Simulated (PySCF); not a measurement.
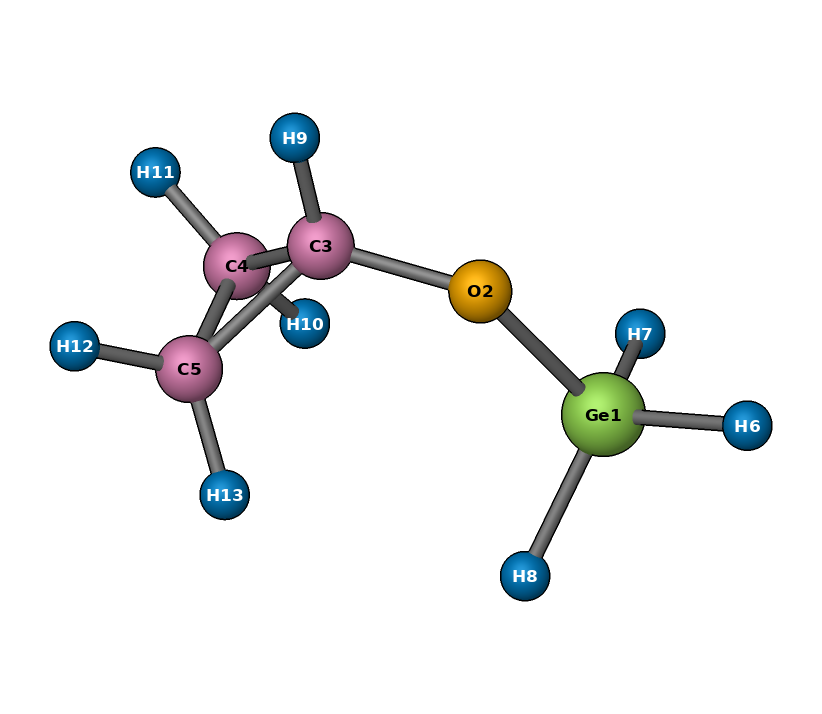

The questions are on isotropic NMR shieldings of the H atoms. Geometry: an end point of a reaction path computed with GFN2-xTB. Method: GIAO PBE0/pcSseg-1 NMR shielding, non-relativistic, gas phase (PySCF 2.14.0).

Which H atom is the most shielded (lowest chemical shift)?

H12 (31.40 ppm).

Which H atom is the least shielded (highest chemical shift)?

H7 (26.97 ppm).

How wide is the range of H shifts?

4.43 ppm.

Give the isotropic NMR shieldings of the H atoms atom by atom.

| atom | σ (ppm) |
| --- | --- |
| H6 | 27.32 |
| H7 | 26.97 |
| H8 | 27.06 |
| H9 | 27.91 |
| H10 | 31.24 |
| H11 | 31.31 |
| H12 | 31.40 |
| H13 | 31.17 |

Run time: the PBE0/pcSseg-1 NMR shielding run behind this (13 atoms in its input) took 25 s of wall time on one thread of Arm Neoverse N1, with a peak memory of 0.78 GiB. The host was shared with other jobs.
